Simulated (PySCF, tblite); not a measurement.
# C₄H₁₂AsBN₂: geometry, infrared bands and NMR shifts

What infrared bands and NMR shifts should C₄H₁₂AsBN₂ (`CC#[N+][B@@H-]([AsH2])N(C)C`) show?

Computed with tblite 0.8.0 and PySCF 2.14.0, with density-fitted response routines of our own, on a single molecule in the gas phase. Atoms are numbered from 0 throughout.

**1. The starting structure**

20 atoms, charge 0, multiplicity 1; geometry from: force field or distance geometry start.

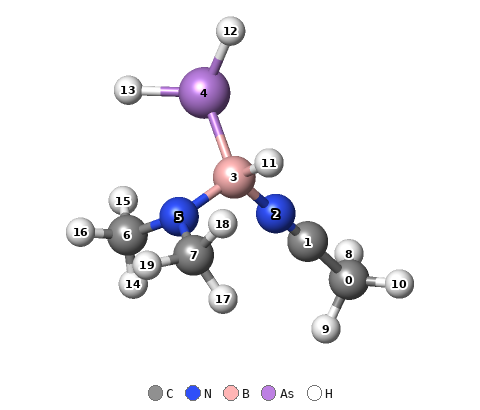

As it starts; carbon grey, nitrogen blue, boron pink, arsenic purple, hydrogen white, atoms numbered.

**2. Optimising the geometry with GFN2-xTB**

The job: settings as JSON, then the geometry in Å.

```
{"job": {"kind": "relax", "xc": "GFN2-xTB", "basis": "xTB"}, "charge": 0, "multiplicity": 1}
C      3.474900    -0.408900     0.863400
C      2.116800     0.079400     0.507400
N      1.059100     0.437900     0.258300
B     -0.316700     0.905600    -0.063800
As    -0.269700     1.871600    -1.843400
N     -1.361000    -0.171900    -0.004800
C     -1.333700    -1.197300    -0.965900
C     -1.942900    -0.424400     1.269100
H      4.140700    -0.198100     0.012900
H      3.420900    -1.525200     1.001300
H      3.861500     0.085400     1.761600
H     -0.616800     1.712900     0.781000
H     -0.675100     3.379700    -1.708800
H     -1.109500     1.139400    -2.945800
H     -0.805600    -2.090600    -0.629200
H     -0.836700    -0.840300    -1.887800
H     -2.392800    -1.454400    -1.239700
H     -1.309000    -0.946900     1.995700
H     -2.187700     0.574400     1.726900
H     -2.921800    -0.917400     1.108400
```

The run is started by

```console
> OMP_NUM_THREADS=1 python probes_run.py task.json out
```

The driver reads the jobs from task.json and runs them one after another.

Standard output:

```text
step      E/eV     max force
  0    -654.41159    3.239
  1    -654.61986    5.322
  2    -654.99070    1.774
  3    -655.21506    1.673
  4    -655.39515    0.917
  5    -655.45754    0.808
  6    -655.54623    0.564
  7    -655.56887    0.442
  8    -655.59127    0.433
  9    -655.60478    0.425
 10    -655.61772    0.250
 11    -655.62525    0.182
 12    -655.63124    0.188
 13    -655.63643    0.291
 14    -655.64302    0.329
 15    -655.65056    0.268
 16    -655.65717    0.202
 17    -655.66109    0.110
 18    -655.66314    0.090
 19    -655.66474    0.083
 20    -655.66631    0.086
 21    -655.66775    0.104
 22    -655.66932    0.125
 23    -655.67124    0.104
 24    -655.67341    0.116
 25    -655.67548    0.101
 26    -655.67716    0.107
 27    -655.67863    0.108
 28    -655.68039    0.112
 29    -655.68242    0.113
 30    -655.68415    0.100
 31    -655.68564    0.124
 32    -655.68732    0.131
 33    -655.68916    0.111
 34    -655.69091    0.120
 35    -655.69236    0.128
 36    -655.69378    0.134
 37    -655.69575    0.133
 38    -655.69872    0.164
 39    -655.70213    0.155
 40    -655.70479    0.111
 41    -655.70690    0.131
 42    -655.70914    0.154
 43    -655.71131    0.141
 44    -655.71330    0.092
 45    -655.71524    0.132
 46    -655.71751    0.113
 47    -655.72076    0.167
 48    -655.72411    0.176
 49    -655.72710    0.128
 50    -655.73001    0.134
 51    -655.73284    0.167
 52    -655.73585    0.251
 53    -655.73816    0.131
 54    -655.74012    0.085
 55    -655.74127    0.127
 56    -655.74380    0.134
 57    -655.74603    0.162
 58    -655.74805    0.100
 59    -655.74970    0.101
 60    -655.75129    0.093
 61    -655.75251    0.083
 62    -655.75337    0.063
 63    -655.75405    0.061
 64    -655.75484    0.083
 65    -655.75612    0.096
 66    -655.75775    0.103
 67    -655.75989    0.132
 68    -655.76245    0.129
 69    -655.76524    0.146
 70    -655.76808    0.143
 71    -655.77102    0.108
 72    -655.77415    0.161
 73    -655.77675    0.154
 74    -655.77873    0.148
 75    -655.78007    0.091
 76    -655.78101    0.061
 77    -655.78153    0.050
 78    -655.78222    0.056
 79    -655.78283    0.058
 80    -655.78346    0.057
 81    -655.78435    0.067
 82    -655.78529    0.068
 83    -655.78605    0.060
 84    -655.78664    0.057
 85    -655.78717    0.074
 86    -655.78776    0.084
 87    -655.78829    0.061
 88    -655.78870    0.047
 89    -655.78911    0.048
 90    -655.78975    0.075
 91    -655.79054    0.094
 92    -655.79132    0.082
 93    -655.79192    0.054
 94    -655.79245    0.058
 95    -655.79302    0.066
 96    -655.79368    0.093
 97    -655.79435    0.070
 98    -655.79487    0.048
 99    -655.79535    0.038
100    -655.79576    0.057
101    -655.79615    0.059
102    -655.79657    0.050
103    -655.79714    0.056
104    -655.79765    0.048
105    -655.79816    0.123
106    -655.79870    0.052
107    -655.79935    0.054
108    -655.80018    0.098
109    -655.80114    0.133
110    -655.80234    0.115
111    -655.80330    0.118
112    -655.80467    0.074
113    -655.80562    0.076
114    -655.80642    0.113
115    -655.80775    0.097
116    -655.81006    0.095
117    -655.81115    0.100
118    -655.81242    0.099
119    -655.81372    0.072
120    -655.81483    0.064
121    -655.81549    0.065
122    -655.81624    0.048
123    -655.81693    0.062
124    -655.81761    0.067
125    -655.81825    0.079
126    -655.81877    0.050
127    -655.81930    0.050
128    -655.81975    0.064
129    -655.82019    0.054
130    -655.82055    0.047
131    -655.82086    0.044
132    -655.82123    0.055
133    -655.82168    0.056
134    -655.82219    0.049
135    -655.82270    0.045
136    -655.82317    0.047
137    -655.82354    0.056
138    -655.82383    0.047
139    -655.82409    0.053
140    -655.82440    0.048
141    -655.82479    0.055
142    -655.82516    0.031
143    -655.82533    0.025
144    -655.82551    0.031
145    -655.82569    0.043
146    -655.82593    0.045
147    -655.82623    0.044
148    -655.82656    0.038
149    -655.82684    0.074
150    -655.82715    0.062
151    -655.82749    0.040
152    -655.82800    0.040
153    -655.82829    0.041
154    -655.82865    0.046
155    -655.82884    0.036
156    -655.82897    0.025
157    -655.82908    0.021
158    -655.82919    0.027
159    -655.82928    0.020
160    -655.82936    0.017
161    -655.82942    0.016
162    -655.82949    0.018
163    -655.82957    0.024
164    -655.82965    0.022
165    -655.82972    0.019
166    -655.82980    0.021
167    -655.82988    0.020
168    -655.82998    0.025
169    -655.83007    0.027
170    -655.83017    0.020
171    -655.83024    0.017
172    -655.83031    0.018
173    -655.83037    0.018
174    -655.83045    0.019
175    -655.83055    0.022
176    -655.83069    0.031
177    -655.83088    0.040
178    -655.83111    0.036
179    -655.83132    0.027
180    -655.83148    0.032
181    -655.83163    0.038
182    -655.83180    0.042
183    -655.83202    0.044
184    -655.83215    0.034
185    -655.83228    0.025
186    -655.83237    0.025
187    -655.83247    0.032
188    -655.83257    0.037
189    -655.83268    0.029
190    -655.83281    0.035
191    -655.83299    0.041
192    -655.83333    0.046
193    -655.83363    0.053
194    -655.83411    0.051
195    -655.83437    0.072
196    -655.83410    0.117
197    -655.83484    0.029
198    -655.83496    0.020
199    -655.83512    0.031
200    -655.83516    0.014
201    -655.83519    0.010
```

Step by step: (not every step is listed)

```tsv
step	energy from step 0 (eV)	largest force (eV/Å)
0	0.0000	3.2387
1	-0.2083	5.3225
2	-0.5791	1.7736
3	-0.8035	1.6727
4	-0.9836	0.9174
5	-1.0459	0.8082
6	-1.1346	0.5637
7	-1.1573	0.4419
8	-1.1797	0.4326
26	-1.2656	0.1066
44	-1.3017	0.0922
62	-1.3418	0.0631
80	-1.3719	0.0570
98	-1.3833	0.0479
116	-1.3985	0.0955
134	-1.4106	0.0495
152	-1.4164	0.0399
170	-1.4186	0.0195
188	-1.4210	0.0370
196	-1.4225	0.1170
197	-1.4232	0.0294
198	-1.4234	0.0203
199	-1.4235	0.0306
200	-1.4236	0.0145
201	-1.4236	0.0097
```

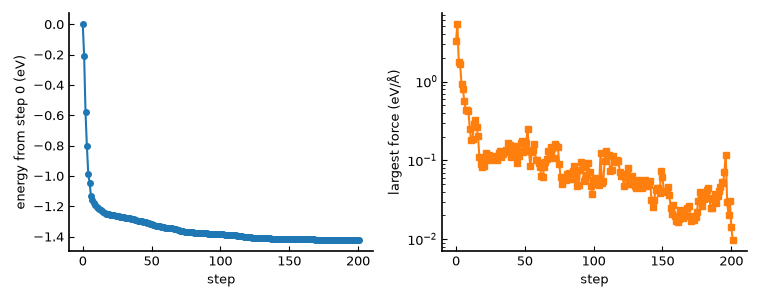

Energy and force, step by step.

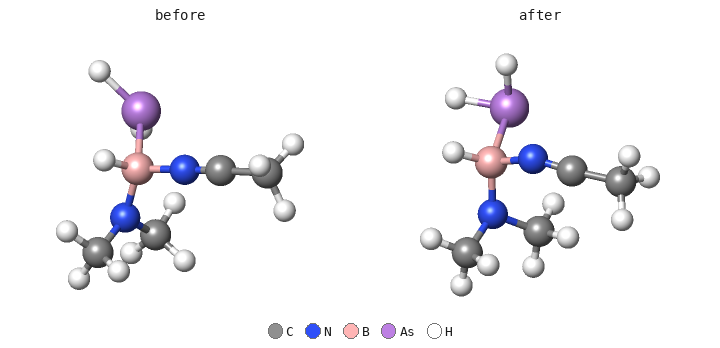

The geometry before (left) and after (right).

Close pairs (by a distance rule), those that changed most:

```tsv
bond	before (Å)	after (Å)	change (Å)
B3–As4	2.025	2.114	+0.089
As4–H13	1.567	1.502	-0.066
As4–H12	1.567	1.512	-0.055
C0–C1	1.486	1.433	-0.053
C7–H18	1.126	1.087	-0.038
C0–H9	1.126	1.091	-0.035
C6–H16	1.124	1.093	-0.031
N5–C6	1.406	1.433	+0.028
```

The end geometry stands in the next job.

**3. Vibrational analysis with GFN2-xTB**

The job: settings as JSON, then the geometry in Å.

```
{"job": {"kind": "ir", "xc": "GFN2-xTB", "basis": "xTB"}, "charge": 0, "multiplicity": 1}
C      2.900396    -0.590673     0.661238
C      1.705293     0.180154     0.482939
N      0.790587     0.881157     0.329558
B     -0.600836     1.143997    -0.153596
As    -0.329517     1.803081    -2.144258
N     -1.320557    -0.169127    -0.088542
C     -0.723976    -1.293944    -0.746930
C     -1.920822    -0.537875     1.170558
H      3.207787    -1.033141    -0.287965
H      2.730819    -1.385220     1.388931
H      3.701025     0.055030     1.025347
H     -1.085690     1.988745     0.520969
H      0.461767     3.029797    -1.748946
H     -1.573170     2.644882    -2.137100
H      0.200599    -1.645521    -0.241595
H     -0.461682    -1.021983    -1.772903
H     -1.425213    -2.131505    -0.774799
H     -1.178907    -0.894833     1.904688
H     -2.431070     0.324971     1.592178
H     -2.651981    -1.337315     1.017191
```

Standard output:

```text
mode    cm-1     km/mol
  1      48.9      2.93
  2      66.0      0.65
  3      73.4      0.54
  4      84.3      0.95
  5      92.7      6.48
  6     139.4      0.84
  7     187.9      0.34
  8     197.6      4.28
  9     217.7      1.62
 10     244.5      2.18
 11     272.5      3.76
 12     339.4      3.96
 13     364.1     14.49
 14     413.4      6.03
 15     484.0     13.65
 16     559.3     16.81
 17     600.1     26.49
 18     648.6     27.89
 19     718.4      8.29
 20     812.2     13.98
 21     917.9     43.95
 22     996.4      6.19
 23    1000.1      4.80
 24    1009.2     36.86
 25    1014.1    157.90
 26    1026.2     90.66
 27    1051.6     86.27
 28    1056.3     47.13
 29    1089.1      3.53
 30    1132.9     22.10
 31    1221.9     42.60
 32    1259.2     14.45
 33    1371.7     15.29
 34    1412.6      3.20
 35    1420.9     14.37
 36    1422.6     12.10
 37    1425.7      1.10
 38    1475.0      4.65
 39    1491.3      5.57
 40    1497.7      2.40
 41    1505.3      2.65
 42    1841.1    840.85
 43    1909.2    745.30
 44    2269.0    198.87
 45    2490.6    181.57
 46    2718.5     82.31
 47    2816.3     96.61
 48    2942.4     48.68
 49    2950.5     70.14
 50    2960.3     68.49
 51    2981.1      5.55
 52    2991.6      7.08
 53    2999.6      5.76
 54    3031.0     31.19
```

Which atoms move in the most intense modes:

```tsv
cm⁻¹	km/mol	atoms
1014	157.9	H12 43 %, H13 42 %
1026	90.7	N5 16 %, C7 12 %, H15 11 %, H18 11 %
1052	86.3	N2 17 %, H15 15 %, C0 14 %
1841	840.9	H12 99 %
1909	745.3	H13 99 %
2269	198.9	C1 61 %, N2 37 %
2491	181.6	H11 93 %
2816	96.6	H17 91 %
```

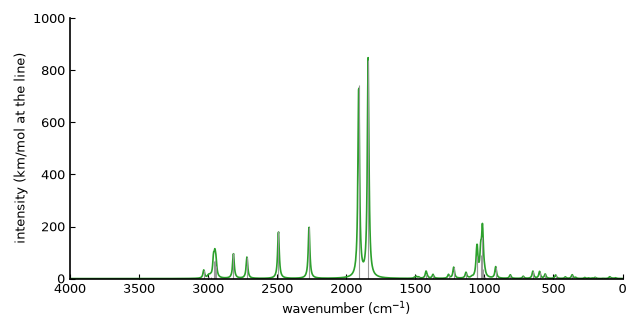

The infrared spectrum from these modes, unscaled. Lines are broadened to a width of 14 cm⁻¹ (Lorentzian).

**4. NMR shieldings: PBE0/pcSseg-1**

Settings changed since step 3:

```diff
@@ -1,2 +1,2 @@
-{"job": {"kind": "ir", "xc": "GFN2-xTB", "basis": "xTB"}, "charge": 0, "multiplicity": 1}
+{"job": {"kind": "nmr", "xc": "PBE0", "basis": "pcSseg-1"}, "charge": 0, "multiplicity": 1}
 C      2.900396    -0.590673     0.661238
```

With the program's defaults for keys left out, this is: GIAO PBE0/pcSseg-1 NMR shielding, non-relativistic, gas phase.

Standard output:

```text
coarse grid: 73136 points
cycle   1  E = -2528.8531632889  dE =  9.464e-02  |g| = 8.464e-01  |ddm| = 4.023e+00
cycle   2  E = -2528.4591370171  dE =  3.940e-01  |g| = 1.429e+00  |ddm| = 2.141e+00
cycle   3  E = -2528.9216644672  dE = -4.625e-01  |g| = 4.124e-01  |ddm| = 1.800e+00
cycle   4  E = -2528.9570949867  dE = -3.543e-02  |g| = 7.238e-02  |ddm| = 3.400e-01
cycle   5  E = -2528.9574606007  dE = -3.656e-04  |g| = 4.469e-02  |ddm| = 8.611e-02
cycle   6  E = -2528.9578726508  dE = -4.121e-04  |g| = 1.643e-02  |ddm| = 4.288e-02
cycle   7  E = -2528.9579250335  dE = -5.238e-05  |g| = 2.551e-03  |ddm| = 1.248e-02
cycle   8  E = -2528.9579265889  dE = -1.555e-06  |g| = 6.890e-04  |ddm| = 3.351e-03
final grid: 155568 points
cycle   9  E = -2528.9579411809  dE =  1.939e-08  |g| = 1.029e-03  |ddm| = 3.156e-03
cycle  10  E = -2528.9579406603  dE =  5.206e-07  |g| = 1.890e-03  |ddm| = 2.304e-03
cycle  11  E = -2528.9579413918  dE = -7.315e-07  |g| = 3.522e-04  |ddm| = 1.317e-03
cycle  12  E = -2528.9579414182  dE = -2.635e-08  |g| = 3.988e-05  |ddm| = 3.053e-04
cycle  13  E = -2528.9579414186  dE = -3.865e-10  |g| = 1.521e-05  |ddm| = 5.735e-05
converged SCF energy = -2528.9579414186

GIAO shielding tensors (ppm)
atom      isotropic    diamagn.    paramagn.     s11        s22        s33       span
  0 C      181.711     249.168     -67.457    173.089    174.973    197.070     23.981
  1 C       45.523     273.028    -227.505    -20.541    -16.773    173.884    194.425
  2 N       39.842     336.692    -296.850   -139.078    -51.803    310.407    449.485
  3 B      116.426     190.350     -73.923    101.051    114.893    133.335     32.284
  4 As    1843.029    2877.539   -1034.510   1630.331   1919.452   1979.303    348.973
  5 N      231.418     325.535     -94.117    212.142    224.097    258.016     45.874
  6 C      144.926     250.135    -105.209    121.893    131.932    180.954     59.061
  7 C      140.184     246.365    -106.181    110.045    123.933    186.573     76.528
  8 H       28.649      28.532       0.117     23.666     27.425     34.855     11.189
  9 H       28.642      28.582       0.060     23.245     27.238     35.443     12.198
 10 H       28.844      25.267       3.577     23.365     26.539     36.629     13.265
 11 H       28.244      31.698      -3.454     25.639     28.451     30.643      5.005
 12 H       30.139      30.194      -0.055     22.709     25.812     41.895     19.185
 13 H       29.575      30.067      -0.493     22.280     24.369     42.075     19.795
 14 H       30.722      35.455      -4.733     27.468     29.915     34.782      7.313
 15 H       28.657      32.266      -3.609     22.471     28.942     34.557     12.086
 16 H       29.282      31.464      -2.182     25.149     26.832     35.866     10.717
 17 H       29.728      31.896      -2.168     24.999     27.798     36.386     11.387
 18 H       28.940      30.157      -1.217     24.242     26.592     35.986     11.743
 19 H       29.307      29.730      -0.423     24.691     26.451     36.780     12.089
```

It took 1.7 min on 1 thread of Arm Neoverse N1, shared host; peak memory 0.99 GiB.

The references, computed at this level on geometries of the same kind, shield at (ppm): 1H TMS 31.72, 13C TMS 186.9, 15N NH3 267.7, 11B BF3·OEt2 100.1, 75As AsH3 1989. Their shielding less the atom's gives the shift. The references are single molecules in the gas phase, so shifts against H2O, NH3, PH3, H3PO4 or CFCl3 are not on the usual liquid scales and can be off by tens of ppm. Shifts against hydride references such as AlH4− lie on their own scale. Atoms listed in one row are averaged.

```tsv
atoms	environment	σ (ppm)	δ (ppm)
C1	nitrilium-type carbon	45.5	141.4
C6, C7	methyl carbon bonded to N	142.6	44.4
C0	methyl carbon α to a nitrile	181.7	5.2
H11	hydrogen on a boron bonded to As, 2 N	28.24	3.47
H8, H9, H10	hydrogen on a methyl carbon α to a nitrile	28.71	3.01
H14, H15, H16, H17, H18, H19	hydrogen on a methyl carbon bonded to N	29.44	2.28
H12, H13	hydrogen on an arsenic bonded to B	29.86	1.86
N2	donor nitrogen of a Lewis adduct	39.8	227.9
N5	nitrogen bonded to 2 C, B	231.4	36.3
B3	boron bonded to As, 2 N, H	116.4	-16.4
As4	arsenic bonded to B, 2 H	1843	146
```

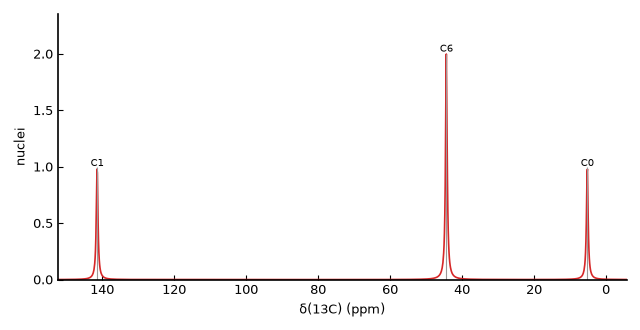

13C lines at the computed shifts, without couplings. Lines are broadened to a width of 0.54 ppm (Lorentzian).

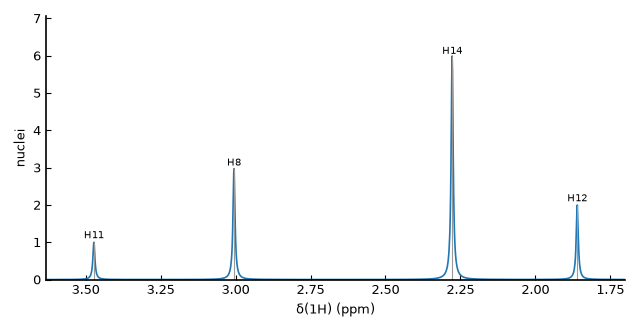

1H lines at the computed shifts, without couplings. Lines are broadened to a width of 0.01 ppm (Lorentzian).

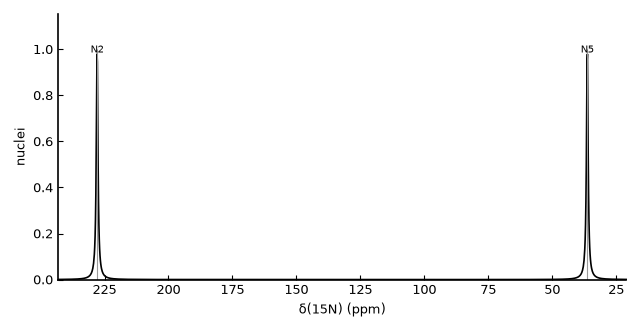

15N lines at the computed shifts, without couplings. Lines are broadened to a width of 0.77 ppm (Lorentzian).

Charges from the same density, by scheme (e):

```tsv
atoms	Mulliken	IAO	Hirshfeld	ESP fit
C0	-0.18	-0.45	-0.07	-0.55
C1	0.16	0.21	0.17	0.48
N2	-0.33	-0.03	-0.03	-0.26
B3	0.31	-0.14	0.00	0.28
As4	-0.30	0.01	-0.01	-0.37
N5	-0.64	-0.28	-0.14	-0.17
C6, C7	-0.09	-0.29	-0.08	-0.29
```

ESP fit charges:

C0 -0.55; C1 0.48; N2 -0.26; B3 0.28; As4 -0.37; N5 -0.17; C6 -0.04; C7 -0.53; H8 0.22; H9 0.20; H10 0.20; H11 -0.14; H12 0.04; H13 0.07; H14 -0.02; H15 0.04; H16 0.08; H17 0.13; H18 0.19; H19 0.17

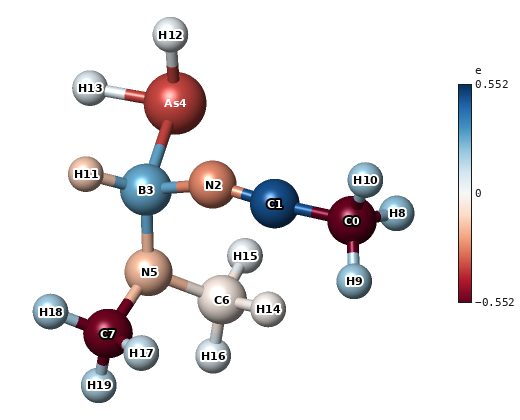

ESP fit charges, as colours on the atoms.

Mayer bond orders: C0–C1 1.08, C1–N2 2.56, N2–B3 0.65, B3–As4 0.89, B3–N5 0.89, N5–C6 1.02, N5–C7 0.99.

**5. Results**

| quantity | value |
| --- | --- |
| strongest single infrared mode (GFN2-xTB) | 1841 cm⁻¹, 841 km/mol |
| zero-point energy (GFN2-xTB) | 96.2 kcal/mol |
| 13C shifts against TMS (PBE0/pcSseg-1, means over atoms taken as alike) | 141.4, 44.4, 5.2 ppm |
| 1H shifts against TMS (PBE0/pcSseg-1, means over atoms taken as alike) | 3.47, 3.01, 2.28, 1.86 ppm |
| 15N shifts against NH3 (PBE0/pcSseg-1) | 227.9, 36.3 ppm |
| 11B shifts against BF3·OEt2 (PBE0/pcSseg-1) | -16.4 ppm |
| 75As shifts against AsH3 (PBE0/pcSseg-1) | 146 ppm |

In words: The optimisation took 201 steps and gained 1.424 eV; among the close pairs (by a distance rule), B3–As4 changed most, from 2.025 to 2.114 Å. No mode is imaginary among the 54: a minimum at this level. The strongest single mode, at 1841 cm⁻¹, moves mainly H12. Unscaled tight-binding wavenumbers are off by several per cent, some by more. Its intensities can rank the bands wrongly. At PBE0/pcSseg-1: Shielding is most anisotropic at N2 (span 449 ppm, paramagnetic term -297 ppm). Spin-orbit coupling is left out, which matters for shieldings and couplings at and beside the heavy atoms.
